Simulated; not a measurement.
# How many bands does the GW gap of Te2Pd (1T monolayer) need?, part 2 of 2

Wanted: a G0W0 gap for Te2Pd (1T monolayer) that is converged in bands and cutoff, or an estimate of the limit.

G0W0 on PBEsol, plane waves, PAW. Known limits of the many-body steps: not at the basis limit; model gap, bands may invert with spin-orbit coupling; coarse mesh for a sheet; no spin polarisation; d states lean on the start; no spin-orbit coupling.

So far. Step 5 (954 empty bands, screening to 105 eV): Against the run with 6×6×1 mesh, 519 empty bands, screening to 70 eV, the gap moves by +0.03 eV.

## Step 6: Changing the k mesh: 3×3×1 mesh, 241 empty bands, screening to 42 eV

Only the mesh changes. It samples the long-range screening, which converges on its own terms. Bands and cutoff differ from the step before, so it is read against an earlier run that matches them.

input.yaml reads:

```yaml
crystal:
  lattice:
    - [3.9710432562, 0.0, 0.0]
    - [-1.9855216281, 3.4390243394, 0.0]
    - [0.0, 0.0, 28.6]
  atoms:
    - { symbol: Pd, position: [0.0, 0.0, 0.5] }
    - { symbol: Te, position: [0.3333333333, 0.6666666667, 0.5475690904] }
    - { symbol: Te, position: [0.6666666667, 0.3333333333, 0.4524309096] }
  periodic: [true, true, false]
kpoints:
  mp_grid: { grid: [3, 3, 1] }
hamiltonian:
  xc: pbesol
scf:
  occupations: { method: fixed }
gw:
  n_empty_bands: 241
  ecut_chi: 42.0
  qp_bands: [v2, c2]
  qp_kpoints: band_edges
  screening: { model: contour_deformation }
```

On the command line:

```sh
> dft run input.yaml --threads 4 --pin off --max-ram 13824MiB --backend cpu --events-out ev --progress --plain --runs-dir out
```

Numbers of over 12 decimals in the logs are rounded to 6 here.

What it wrote:

```text
[...]
Crystal: 3 atoms, lattice volume = 390.576 Å³
Basis set: ecut = 420 eV, 7715 PW (Γ)
Bands: 30, of which v1, the nominal top of the filled ones, is band 25 counted from 1 (24 counted from 0)
Symmetry: 12 space group operations
[...]
k-points: 3 of 9
[...]
1    26     -3.7707   -14.7471    -2.3562   -17.8073  0.6992    -3.0366    -3.0668  root
     1    27     -2.8805   -15.3443    -2.4146   -18.5535  0.6979    -2.0488    -2.0859  root
     2    24     -6.5583   -24.4867     3.5790   -20.9551  0.6760    -6.5108    -6.5109  root
     2    25     -6.5583   -24.4867     3.5790   -20.9551  0.6760    -6.5108    -6.5109  root
     2    26     -3.8736   -14.2373    -2.3689   -17.3033  0.7038    -3.1507    -3.1764  root
     2    27     -3.8736   -14.2373    -2.3689   -17.3033  0.7038    -3.1507    -3.1764  root
[key lines of the parts left out:]
SCF converged after 8 iterations
Free energy (F): -20710.435849 eV
Fermi energy:    -4.416705 eV
```

Wall time 14 s (4 threads of Arm Neoverse V1, shared host); peak memory 1.2 GiB.

This step gave:

- bands summed: 266
- plane waves in the screening matrix: 235
- G0W0 gap on the mesh: 1.138 eV
- k of the valence top: 0, 0, 0
- k of the conduction bottom: 0.3333, 0.3333, 0
- starting gap on the mesh: 0.5431 eV
- least direct G0W0 gap on the computed points: 2.508 eV

Against the run with 6×6×1 mesh, 241 empty bands, screening to 42 eV, the gap moves by +0.34 eV, while the start moved by +0.07 eV. A band edge is found at another k point on this mesh.

## Step 7: Changing the k mesh: 9×9×1 mesh, 241 empty bands, screening to 42 eV

input.yaml, as its differences from that of step 6:

```diff
@@ -11,3 +11,3 @@
 kpoints:
-  mp_grid: { grid: [3, 3, 1] }
+  mp_grid: { grid: [9, 9, 1] }
 hamiltonian:
```

What it wrote:

```text
[...]
Crystal: 3 atoms, lattice volume = 390.576 Å³
Basis set: ecut = 420 eV, 7715 PW (Γ)
Bands: 30, of which v1, the nominal top of the filled ones, is band 25 counted from 1 (24 counted from 0)
Symmetry: 12 space group operations
[...]
k-points: 12 of 81
[...]
10    27     -3.6307   -14.5703    -2.8023   -17.8898  0.6141    -3.0647    -3.1134  root ?
    11    24     -6.7089   -24.4945     3.7300   -20.9339  0.6102    -6.5426    -6.5396  root
    11    25     -6.7089   -24.4945     3.7300   -20.9339  0.6102    -6.5426    -6.5396  root
    11    26     -4.0192   -14.2119    -2.5352   -17.2483  0.6339    -3.4667    -3.5180  root
    11    27     -4.0192   -14.2119    -2.5352   -17.2483  0.6339    -3.4667    -3.5180  root
[key lines of the parts left out:]
SCF converged after 7 iterations
Free energy (F): -20710.304688 eV
Fermi energy:    -4.595694 eV
```

Wall time 3.5 min (4 threads); peak memory 1.7 GiB; 13 min of CPU time.

This step gave:

* bands summed: 266
* plane waves in the screening matrix: 235
* G0W0 gap on the mesh: 0.5490 eV
* k of the valence top: 0, 0, 0
* k of the conduction bottom: 0, 0.2222, 0
* starting gap on the mesh: 0.2342 eV
* least direct G0W0 gap on the computed points: 1.044 eV

Against the run with 3×3×1 mesh, 241 empty bands, screening to 42 eV, the gap moves by −0.59 eV, while the start moved by −0.31 eV. A band edge is found at another k point on this mesh.

## Step 8: The runs together

Times are wall times on 4 threads of Arm Neoverse V1, shared host, good to a factor of about two.

```csv
mesh,files,frequency,bands summed,cutoff (eV),start (eV),G0W0 (eV),time,host memory (GiB)
6×6×1,default PAW,contour deformation,110,21,0.472,0.612,21 s,0.81
6×6×1,default PAW,contour deformation,266,42,0.472,0.794,56 s,1.7
6×6×1,default PAW,contour deformation,544,70,0.472,0.875,3.7 min,3.6
6×6×1,default PAW,contour deformation,979,105,0.472,0.908,14 min,7.6
3×3×1,default PAW,contour deformation,266,42,0.543,1.138,14 s,1.2
9×9×1,default PAW,contour deformation,266,42,0.234,0.549,3.5 min,1.7
```

The parts of the quasiparticle energy at the two band edges (eV; QP = start + Σx + Σc − Vxc):

```csv
run,edge,start,Σx,Σc,Vxc,Z,QP
110 bands,valence top,-4.63,-15.84,1.17,-15.21,0.67,-4.10
110 bands,conduction bottom,-4.16,-15.72,-1.85,-18.25,0.67,-3.48
266 bands,valence top,-4.63,-15.84,0.86,-15.21,0.66,-4.41
266 bands,conduction bottom,-4.16,-15.72,-1.98,-18.25,0.66,-3.62
544 bands,valence top,-4.63,-15.84,0.57,-15.21,0.66,-4.70
544 bands,conduction bottom,-4.16,-15.72,-2.19,-18.25,0.66,-3.82
979 bands,valence top,-4.63,-15.84,0.40,-15.21,0.65,-4.87
979 bands,conduction bottom,-4.16,-15.72,-2.33,-18.25,0.65,-3.96
```

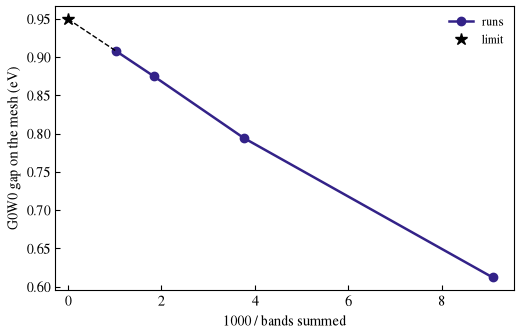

The gap against one over the number of bands; the dashed line carries the two highest rungs to the limit.

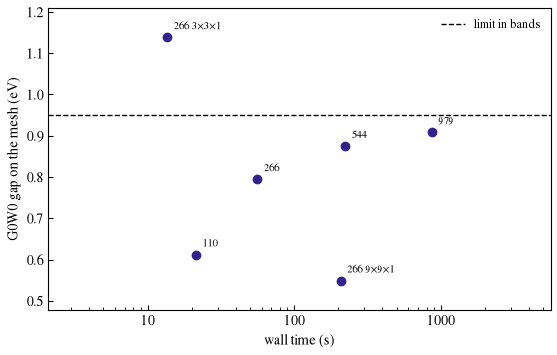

Result against wall time.

## Step 9: Outcome

| Property | Result |
| --- | --- |
| 110 bands, 21 eV | 0.612 eV |
| 266 bands, 42 eV | 0.794 eV |
| 544 bands, 70 eV | 0.875 eV |
| 979 bands, 105 eV | 0.908 eV |
| estimated limit in bands and cutoff | 0.95 eV |
| mesh and start | 6×6×1, PBEsol |

**Reading.** A line in one over the bands through the two highest rungs gives 0.95 eV, +0.04 eV from the top rung; the pair below gives 0.95 eV, in fair agreement. The rungs stand 0.34 eV (110 bands), 0.16 eV (266 bands), 0.07 eV (544 bands) and 0.04 eV (979 bands) from it. From 110 to 979 bands the gap moves by +0.30 eV while the time grows 41-fold. Σc changes by −0.78 eV at the valence top and −0.48 eV at the conduction bottom, so the levels themselves move more than the gap between them. On the 3×3×1 mesh in place of 6×6×1 the gap differs by +0.34 eV, of which +0.07 eV is already in the start. On the 9×9×1 mesh in place of 6×6×1 the gap differs by −0.25 eV, of which −0.24 eV is already in the start. The cheapest rung within 0.1 eV of this estimate is that with 544 bands (3.7 min). The 6×6×1 mesh misses a band edge: over a band path and its finer mesh (run apart) the PBEsol gap is 0.25 eV, so the G0W0 gap over the zone may lie about 0.22 eV below its value on the mesh. The mesh in the plane is coarse for a sheet; gap and any exciton binding can still move on denser ones. The runs have no spin polarisation. For a closed low-spin shell that is the natural state; where a d or f shell is open it is a constraint, and the gap is then not the crystal's own. With d states at the gap, one-shot GW leans hard on its start. The many-body steps are scalar-relativistic: spin-orbit coupling is not in them.

[Paths, hosts, dates, memory and timing lines, banners, echoed tables and standing remarks are left out of the program output.]

[Logs are printed without paths, hosts, clocks, repeated set-up lines and the standing remarks that a program may print on its own settings, such as how far it seeks lower states.]

[Runs of the session that timed out or met a known fault of the program may be left out.]

[Cells called generated may have been cut or substituted from an entry of the Crystallography Open Database or the Materials Project.]

[Hosts, paths, dates, database ids (printed as entryN), source tags and the programs' standing remarks are cut or masked in the printed files.]
